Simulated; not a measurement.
AlH5O: nudged elastic band

- system: AlH5O
- method: RKS revPBE-D4/def2-SVP

It belongs to a series of runs on one base structure; here: band between the two ends. Figures and captions count atoms from 1; the log counts them from 0 in places.

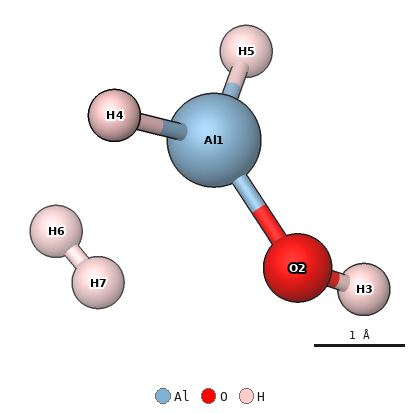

**Figure 1.** The input geometry (ball-and-stick view, seen at a tilt; atoms are numbered from 1 in the order of the input). Sticks mark near contacts.

### Results in brief

| quantity | value |
| --- | --- |
| outcome | converged |
| highest image above the start | 0.793 eV |
| highest image above the end | 0.506 eV |
| hardware | 1 thread of Arm Neoverse V1, 24 GiB of memory available, shared host |
| wall time | 55 s |
| peak memory | 0.098 GiB |

Whether the highest image is a saddle point, and of what order, was not checked.

### Input file
```yaml
crystal:
  periodic: [false, false, false]
  atoms:
    - { symbol: Al, position_ang: [-0.047402, -0.155932, 0.202151] }
    - { symbol: O, position_ang: [-0.04766, -0.606376, 1.877148] }
    - { symbol: H, position_ang: [-0.870445, -0.710111, 2.381273] }
    - { symbol: H, position_ang: [1.390813, -0.122357, -0.480602] }
    - { symbol: H, position_ang: [-1.42726, 0.074164, -0.578529] }
    - { symbol: H, position_ang: [0.1124, 2.337719, 0.525019] }
    - { symbol: H, position_ang: [0.128055, 2.030193, 1.22944] }
basis:
  gaussian: { orbitals: def2-SVP }
hamiltonian:
  xc: revpbe
  dispersion: d4
neb:
  order_check: false
  images: 5
  f_tol: 0.03
  max_iterations: 60
  final_atoms:
    - { symbol: Al, position_ang: [0.04197884, 0.47489706, -0.15671935] }
    - { symbol: O, position_ang: [-0.01346108, 0.13113667, 1.89576504] }
    - { symbol: H, position_ang: [-0.84733675, -0.31448234, 2.14426757] }
    - { symbol: H, position_ang: [1.37488997, -0.29295303, -0.62137373] }
    - { symbol: H, position_ang: [-1.39010234, -0.21545902, -0.45662028] }
    - { symbol: H, position_ang: [0.08293521, 2.08729307, -0.03548684] }
    - { symbol: H, position_ang: [-0.01040286, 0.97686758, 2.38606759] }
  initial_path:
    images:
      - { positions_ang: [[-0.047402, -0.155932, 0.202151], [-0.04766, -0.606376, 1.877148], [-0.870445, -0.710111, 2.381273], [1.390813, -0.122357, -0.480602], [-1.42726, 0.074164, -0.578529], [0.1124, 2.337719, 0.525019], [0.128055, 2.030193, 1.22944]] }
      - { positions_ang: [[-0.03062069, -0.09636729, 0.13087219], [-0.03182791, -0.41794737, 1.95721701], [-0.8832472, -0.58560861, 2.40232156], [1.3788965, -0.06414105, -0.58346101], [-1.40047504, 0.06277548, -0.65018235], [0.10072804, 2.14776235, 0.55918752], [0.1050473, 1.8008265, 1.33994506]] }
      - { positions_ang: [[-0.01383939, -0.03680258, 0.05959339], [-0.01599581, -0.22951875, 2.03728602], [-0.89604939, -0.46110622, 2.42337012], [1.36698, -0.00592511, -0.68632001], [-1.37369007, 0.05138697, -0.7218357], [0.08905608, 1.9578057, 0.59335605], [0.08203959, 1.57145999, 1.45045013]] }
      - { positions_ang: [[0.00294192, 0.02276213, -0.01168542], [-0.00016372, -0.04109012, 2.11735504], [-0.90885159, -0.33660383, 2.44441868], [1.35506349, 0.05229084, -0.78917902], [-1.34690511, 0.03999845, -0.79348905], [0.07738412, 1.76784905, 0.62752457], [0.05903189, 1.34209349, 1.56095519]] }
      - { positions_ang: [[0.01595423, 0.17347377, -0.06003006], [-0.00459617, 0.01631881, 2.0434917], [-0.88834664, -0.32923, 2.34436831], [1.36167232, -0.06279045, -0.73324392], [-1.36130418, -0.04515404, -0.68119946], [0.07923448, 1.87433039, 0.40652077], [0.03588697, 1.22035152, 1.83599266]] }
      - { positions_ang: [[0.02896653, 0.32418542, -0.1083747], [-0.00902862, 0.07372774, 1.96962837], [-0.86784169, -0.32185617, 2.24431794], [1.36828115, -0.17787174, -0.67730883], [-1.37570326, -0.13030653, -0.56890987], [0.08108485, 1.98081173, 0.18551696], [0.01274205, 1.09860955, 2.11103012]] }
      - { positions_ang: [[0.04197884, 0.47489706, -0.15671935], [-0.01346108, 0.13113667, 1.89576504], [-0.84733675, -0.31448234, 2.14426757], [1.37488997, -0.29295303, -0.62137373], [-1.39010234, -0.21545902, -0.45662028], [0.08293521, 2.08729307, -0.03548684], [-0.01040286, 0.97686758, 2.38606759]] }
```

Launched with:
```bash
dft run input.yaml --threads 1 --pin off --max-ram 2048MiB --backend cpu --events-out ev --progress --plain --runs-dir out
```

### What the program printed
```
Engine: dft, aarch64-unknown-linux-gnu
Functional definition: revPBE
  parameter kappa = 1.245
  parameter beta = 0.06672455060314922
  exchange = pbe_x(kappa = kappa, mu = beta*pi^2/3)
  correlation = pbe_c(beta = beta)
626 factors; their error is unknown
mean field evaluation 1: about -8713.3303 eV, gradient 5.8e1 eV
mean field evaluation 2: about -8653.6667 eV, gradient 1.6e2 eV
mean field evaluation 4: about -8719.6256 eV, gradient 3.9e0 eV
mean field evaluation 8: about -8719.6896 eV, gradient 3.6e-2 eV
mean field evaluation 16: about -8719.6644 eV, gradient 2.6e-5 eV
mean field -8719.66442779 eV, -320.4417573203 hartree, gradient 2.6e-5 eV, S^2 0.000000; 0 other end points of the search recorded, 0 dependent functions left out
the calculation of the forces begins
reference -8719.66447226 eV, -320.4417589546 hartree; 13, 13 occupied and 44, 44 virtual orbitals, 626 factors
626 factors; their error is unknown
mean field -8719.37365659 eV, -320.4310716760 hartree, gradient 2.2e-5 eV, S^2 0.000000; 0 other end points of the search recorded, 0 dependent functions left out
[... from here on the field's lines of each further geometry are left out, up to the last ...]
NEB iter   1: max|band force component| = 2.601e0 eV/Å  barrier→ = 1.4016 eV  barrier← = 1.1143 eV  Δτ_max = 0.1986 Å  (159 SCF iters)
NEB iter   2: max|band force component| = 1.539e0 eV/Å  barrier→ = 0.8361 eV  barrier← = 0.5488 eV  Δτ_max = 0.1329 Å  (125 SCF iters)
NEB iter   3: max|band force component| = 1.443e0 eV/Å  barrier→ = 0.7835 eV  barrier← = 0.4962 eV  Δτ_max = 0.0754 Å  (124 SCF iters)
NEB iter   4: max|band force component| = 4.585e-1 eV/Å  barrier→ = 0.7670 eV  barrier← = 0.4797 eV  CI = image 3  Δτ_max = 0.0929 Å  (124 SCF iters)
NEB iter   5: max|band force component| = 3.090e-1 eV/Å  barrier→ = 0.7938 eV  barrier← = 0.5064 eV  CI = image 3  Δτ_max = 0.1837 Å  (123 SCF iters)
NEB iter   6: max|band force component| = 1.737e0 eV/Å  barrier→ = 0.7947 eV  barrier← = 0.5074 eV  CI = image 3  Δτ_max = 0.1046 Å  (128 SCF iters)
NEB iter   7: max|band force component| = 1.060e-1 eV/Å  barrier→ = 0.7941 eV  barrier← = 0.5068 eV  CI = image 3  Δτ_max = 0.0377 Å  (121 SCF iters)
NEB iter   8: max|band force component| = 4.946e-2 eV/Å  barrier→ = 0.7936 eV  barrier← = 0.5063 eV  CI = image 3  Δτ_max = 0.0160 Å  (120 SCF iters)
the calculation of the forces begins
reference -8719.32252020 eV, -320.4291924481 hartree; 13, 13 occupied and 44, 44 virtual orbitals, 626 factors
626 factors; their error is unknown
mean field -8718.84901588 eV, -320.4117914855 hartree, gradient 8.3e-6 eV, S^2 0.000000; 1 other end points of the search recorded, 0 dependent functions left out
the calculation of the forces begins
reference -8718.84906163 eV, -320.4117931667 hartree; 13, 13 occupied and 44, 44 virtual orbitals, 626 factors
NEB iter   9: max|band force component| = 2.212e-2 eV/Å  barrier→ = 0.7934 eV  barrier← = 0.5060 eV  CI = image 3  Δτ_max = 0.0000 Å  (237 SCF iters)
```

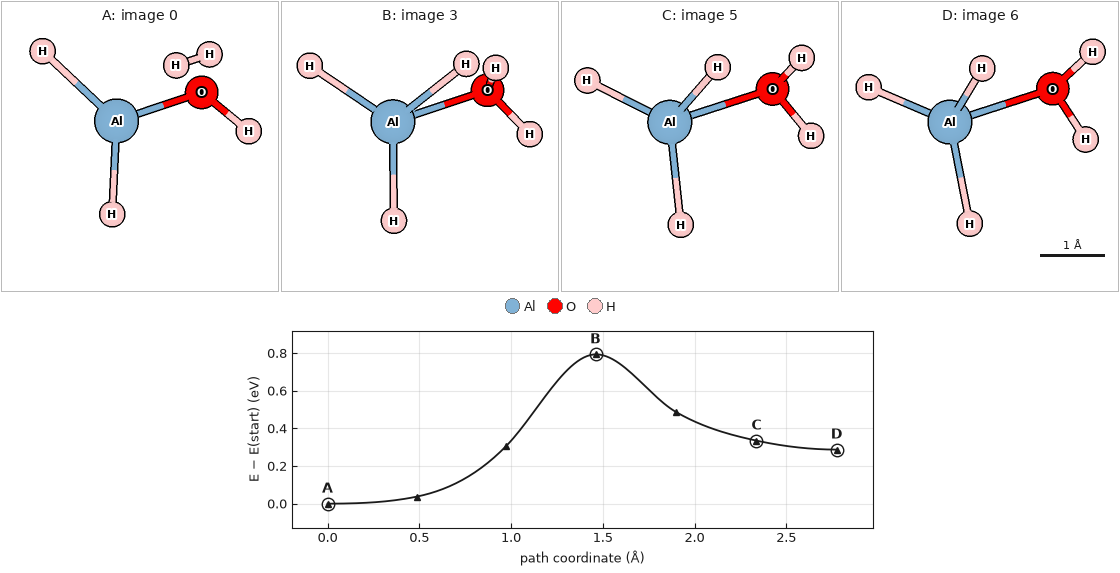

**Figure 2.** Images of the last band (counted from 0; ball-and-stick, seen at a tilt) above the energy along the path; the line is a cubic interpolation that uses the forces. The highest image is number 3, 0.793 eV above the start and 0.506 eV above the end (the climbing image); the end lies 0.287 eV above the start. The path is 2.78 Å long. The band converged in 9 iterations.

```
Total energy: -8719.09978523 eV, -320.4210070892 hartree
Atom 0 at     0.013887     0.225451    -0.004137 Å, force     0.001025     0.010535    -0.005445 eV/Å
Atom 1 at     0.015078    -0.028515     1.893355 Å, force    -0.000237    -0.026107     0.006286 eV/Å
Atom 2 at    -0.828991    -0.261815     2.325851 Å, force     0.003921     0.001422     0.002334 eV/Å
Atom 3 at     1.421436    -0.106837    -0.670225 Å, force    -0.000209    -0.002354    -0.002221 eV/Å
Atom 4 at    -1.419232    -0.036347    -0.662711 Å, force    -0.000509    -0.003347    -0.001841 eV/Å
Atom 5 at     0.043242     1.872304     0.730859 Å, force     0.006749    -0.013145    -0.000584 eV/Å
Atom 6 at    -0.006919     1.183059     1.542908 Å, force    -0.010741     0.032996     0.001471 eV/Å
Dipole moment:    -0.279663    -0.054839     0.298274 e Å
this run last wrote the band of iteration 9 to [file]
```

### The last band as extended XYZ (Å, eV, eV/Å)
```
7
Properties=species:S:1:pos:R:3:forces:R:3 image=0 energy=-8719.89312
Al   -0.0474   -0.1559    0.2022    0.0009  -0.0049  -0.0039
O    -0.0477   -0.6064    1.8771    0.0067  -0.0020  -0.0013
H    -0.8704   -0.7101    2.3813   -0.0057  -0.0010   0.0044
H     1.3908   -0.1224   -0.4806   -0.0051  -0.0009   0.0010
H    -1.4273    0.0742   -0.5785    0.0039   0.0013  -0.0011
H     0.1124    2.3377    0.5250   -0.0016   0.0025  -0.0002
H     0.1281    2.0302    1.2294    0.0010   0.0049   0.0011
7
Properties=species:S:1:pos:R:3:forces:R:3 image=1 energy=-8719.85540
Al   -0.0300   -0.1211    0.1445   -0.0075  -0.0617   0.0315
O    -0.0183   -0.4600    1.8546   -0.0071  -0.0933  -0.0129
H    -0.8425   -0.4463    2.3679   -0.0005  -0.0694   0.0094
H     1.3971   -0.1218   -0.5620   -0.0028  -0.0107   0.0240
H    -1.4169    0.0214   -0.6427   -0.0028   0.0139   0.0063
H     0.0844    2.2170    0.6860    0.0056   0.0960  -0.0262
H     0.0647    1.7582    1.3076    0.0151   0.1252  -0.0322
7
Properties=species:S:1:pos:R:3:forces:R:3 image=2 energy=-8719.58627
Al   -0.0070    0.0214    0.1022   -0.0480  -0.4296   0.2209
O     0.0058   -0.2501    1.8629   -0.0062  -0.5014  -0.0679
H    -0.8394   -0.3024    2.3400   -0.0082  -0.1251   0.0238
H     1.4069   -0.0888   -0.6286   -0.0327   0.0785   0.0737
H    -1.4127   -0.0035   -0.6631    0.0142   0.0834  -0.0022
H     0.0565    1.9970    0.7635    0.0110   0.2750   0.0890
H     0.0284    1.4738    1.3789    0.0699   0.6193  -0.3372
7
Properties=species:S:1:pos:R:3:forces:R:3 image=3 energy=-8719.09974
Al    0.0139    0.2255   -0.0041    0.0010   0.0105  -0.0054
O     0.0151   -0.0285    1.8934   -0.0002  -0.0261   0.0063
H    -0.8290   -0.2618    2.3259    0.0039   0.0014   0.0023
H     1.4214   -0.1068   -0.6702   -0.0002  -0.0024  -0.0022
H    -1.4192   -0.0363   -0.6627   -0.0005  -0.0033  -0.0018
H     0.0432    1.8723    0.7309    0.0067  -0.0131  -0.0006
H    -0.0069    1.1831    1.5429   -0.0107   0.0330   0.0015
7
Properties=species:S:1:pos:R:3:forces:R:3 image=4 energy=-8719.40586
Al    0.0261    0.3614   -0.1032    0.0142   0.1974  -0.1429
O     0.0168    0.0422    1.9235    0.0039   0.0692   0.0226
H    -0.8343   -0.2256    2.3241   -0.0195   0.0036  -0.0170
H     1.4160   -0.1772   -0.6773   -0.0080  -0.0632  -0.0195
H    -1.4105   -0.1199   -0.6355    0.0138  -0.0662   0.0196
H     0.0464    1.9145    0.5024    0.0113   0.0613  -0.2664
H    -0.0219    1.0519    1.8219   -0.0158  -0.2021   0.4036
7
Properties=species:S:1:pos:R:3:forces:R:3 image=5 energy=-8719.55799
Al    0.0319    0.4234   -0.1426    0.0034   0.0407  -0.0176
O    -0.0002    0.0820    1.9101   -0.0114   0.0148  -0.0102
H    -0.8420   -0.2688    2.2639   -0.0019  -0.0370  -0.0357
H     1.3911   -0.2513   -0.6626   -0.0116  -0.0230   0.0011
H    -1.3977   -0.1866   -0.5730    0.0062  -0.0187   0.0236
H     0.0685    2.0075    0.2371    0.0117   0.0463  -0.1142
H    -0.0131    1.0411    2.1229    0.0037  -0.0231   0.1530
7
Properties=species:S:1:pos:R:3:forces:R:3 image=6 energy=-8719.60578
Al    0.0420    0.4749   -0.1567    0.0026  -0.0083   0.0061
O    -0.0135    0.1311    1.8958    0.0138  -0.0042  -0.0197
H    -0.8473   -0.3145    2.1443   -0.0074   0.0009   0.0077
H     1.3749   -0.2930   -0.6214   -0.0031   0.0024   0.0016
H    -1.3901   -0.2155   -0.4566   -0.0022  -0.0015  -0.0030
H     0.0829    2.0873   -0.0355    0.0015   0.0064  -0.0006
H    -0.0104    0.9769    2.3861   -0.0052   0.0043   0.0078
```
